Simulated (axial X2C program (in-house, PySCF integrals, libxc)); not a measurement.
Relativistic diatomic calculation, with input and output: AtTi⁺

- system: AtTi⁺, single determinant with M_S = 1 and |Λ| = 2.
- method: HF, spin-free X2C-1e, At dyall-cv3z, Ti dyall-cv3z (cores contracted) (axial X2C program (in-house, PySCF integrals, libxc))

## Output
```
spin-free X2C-1e  HF
basis functions 264  fitting functions 1472  grid points 5802
iter        total energy     max residual
   1     -23720.017170007     6.49e-01
   2     -23720.069944470     2.80e-02
   3     -23720.075127376     7.65e-03
   4     -23720.076947885     4.87e-03
   5     -23720.077623352     3.37e-03
   6     -23720.077924704     2.10e-03
   7     -23720.078051429     1.03e-03
   8     -23720.078082210     3.58e-04
   9     -23720.078087178     1.02e-04
  10     -23720.078088026     4.73e-05
  11     -23720.078088331     2.28e-05
  12     -23720.078088446     8.92e-06
  13     -23720.078088466     4.40e-06
  14     -23720.078088468     1.48e-06
  15     -23720.078088469     8.84e-07
converged
one-electron -33131.11046421  Coulomb 9487.36856000  exact exchange -456.20619747  xc functional 0.00000000  nuclear repulsion 379.87001321
correlated 10  virtual 316  natural virtual 90  E(MP2) -0.159821431  MP2 remainder -0.005964260
iter   CCSD correlation   residual
   1     -0.164303211   1.10e-01
   2     -0.168990407   5.60e-02
   3     -0.171643916   3.06e-02
   4     -0.172162310   1.63e-02
   5     -0.172430042   7.74e-03
   6     -0.172533592   4.01e-03
   7     -0.172540289   1.82e-03
   8     -0.172555336   8.58e-04
   9     -0.172549072   3.94e-04
  10     -0.172551034   1.69e-04
  11     -0.172548890   8.37e-05
  12     -0.172548979   4.58e-05
  13     -0.172548875   2.26e-05
  14     -0.172548730   1.21e-05
  15     -0.172548710   6.77e-06
(T) -0.008794230652623055  T1 0.0442  D1 0.0726  max T2 0.041
```

## The points of the curve

| R (Å) | E (hartree) | dipole (D; origin at the first atom, positive when the second is positive) | highest filled (eV) | lowest empty (eV) |
| --- | --- | --- | --- | --- |
| 2.371 | −23720.054304 | 13.61 | −14.49 | −5.46 |
| 2.449 | −23720.066476 | 14.25 | −14.25 | −5.59 |
| 2.527 | −23720.074075 | 14.88 | −14.04 | −5.72 |
| 2.605 | −23720.078088 | 15.51 | −13.84 | −5.84 |
| 2.696 | −23720.079303 | 16.23 | −13.63 | −5.97 |
| 2.787 | −23720.077711 | 16.93 | −13.43 | −6.10 |

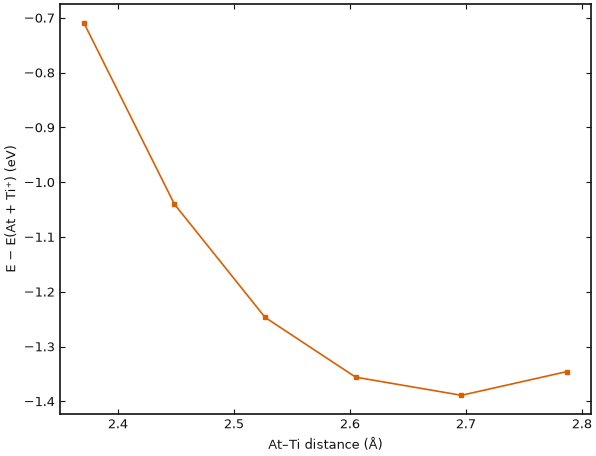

Figure 1. Energy at 6 bond lengths, for one set of occupations held fixed; the line joins the points. A polynomial of degree 4 through 6 points gives rₑ = 2.686 Å, ωₑ = 256.8 cm⁻¹, ωₑxₑ = 0.47 cm⁻¹ and Bₑ = 0.05988 cm⁻¹. The minimum lies 1.39 eV below At + Ti⁺, each computed as one determinant at the same level.

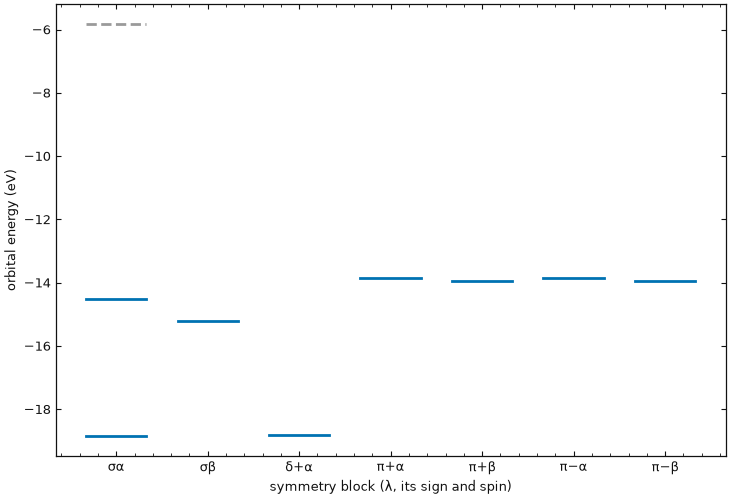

Figure 2. Orbital energies near the frontier at 2.60 Å, filled (solid) and empty (dashed); a label such as π−α means λ = −1 and α spin. The highest filled orbital (π−α; 76 % At p, 11 % Ti d) lies at −13.84 eV, the lowest empty one (σα; 55 % Ti s, 35 % Ti p) at −5.84 eV.

## Input file
```
{"zs": [85, 22], "q": 1, "bas": ["dyall-cv3z", "dyall-cv3z"], "levels": ["PBE0", "HF", "B3LYP"], "cc": true, "r0": 2.83, "thr": -1.0, "nmax": 90, "npts": 10, "nst": 2, "ntry": 6}
```

The line is the task of a batch: nuclear charges, charge, bases, the levels to run, a first guess of the distance and further settings. This report covers HF without spin-orbit coupling. The log is that of the reference distance 2.605 Å.

Launched within a batch (the task file carries these settings):
```bash
python <driver script> task.json out
```

## Key numbers

| quantity | value |
| --- | --- |
| outcome | converged |
| bond length rₑ | 2.686 Å |
| ωₑ | 256.8 cm⁻¹ |
| energy at the minimum | −23720.07932 hartree |
| depth below the fragments | 1.39 eV |
| largest ⟨S²⟩ along the curve | 2.03 |
| hardware | 1 CPU thread, shared host |
| wall time | 5.4 s |

## Remarks

Hartree–Fock lacks correlation, so it usually binds too weakly. To bear in mind: 6 of the 10 points asked for were kept.
